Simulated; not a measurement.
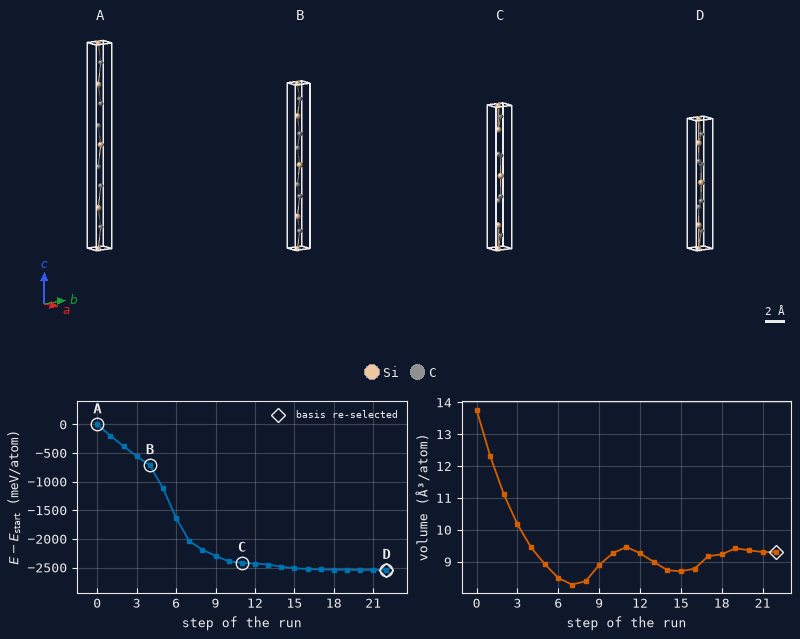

Frames of a relaxation of crystalline Si2C3 (a generated structure, set up in P-6m2) (coarse preliminary run), marked on the history of the run. Style: ball-and-stick. Shown: the cell of the calculation, slightly off an axis.

Computed with an electronic-structure code, DFT PBE, scalar-relativistic, plane waves, PAW. (plane-wave cutoff 420 eV; k-point mesh 6 × 6 × 1; occupations gaussian; smearing width 0.1 eV; no spin polarisation; cell and atoms relaxed; force threshold 0.04 eV/Å; at most 70 steps)

What happens along the run?

The energy falls by 2542 meV per atom in 21 accepted moves (22 points after the start). Largest force component: 0.41 eV/Å at the start, 0.021 eV/Å at the end. Pressure: −20.27 GPa at the start and 0.08 GPa at the end. The SCF was repeated once at an unchanged geometry on a basis and grid sized afresh for the cell, which shifted the energy by 0.5 meV per atom at most. The largest moves relative to the cell, 1.06 Å, are those of C atoms. By element the largest moves are C 1.06 Å, Si 0.22 Å. The drawn cell changes as follows: a = b 2.674 → 2.766 Å (+3.5 %), c 22.233 → 14.037 Å (−36.9 %); the volume changes by −32.4 %. Near-neighbour distances that change, for instance: C–Si 4.447 → 1.967 Å, C–Si 4.447 → 2.002 Å, Si–Si 4.447 → 2.584 Å, C–C 2.707 → 1.664 Å. New near contacts form: C–C (2.71 → 1.66 Å), C–Si (4.45 → 1.97 Å), C–Si (4.45 → 2.00 Å). The space group stays P-6m2 (No. 187). Energy changes below include the shifts from bases selected anew. From step 0 to 4: C atoms move most (0.20 Å), volume −31.4 %, energy −712 meV per atom. From step 4 to 11: C atoms move most (0.80 Å), volume +0.2 %, energy −1705 meV per atom. From step 11 to 22: C atoms move most (0.58 Å), volume −1.7 %, energy −125 meV per atom.

Limits of the set-up: the k-point mesh may be coarse for a cell with partly filled bands.

The PBE cell relaxation behind this (10 atoms in its input) needed 92 s of wall time on one thread of Intel Xeon at 2.7 GHz, with a peak memory of 0.36 GiB. Command: `dft run input.yaml --threads 1 --pin off --max-ram 2560MiB --backend cpu --events-out ev --progress --plain --runs-dir out`. The host was shared, and the program was a development build.
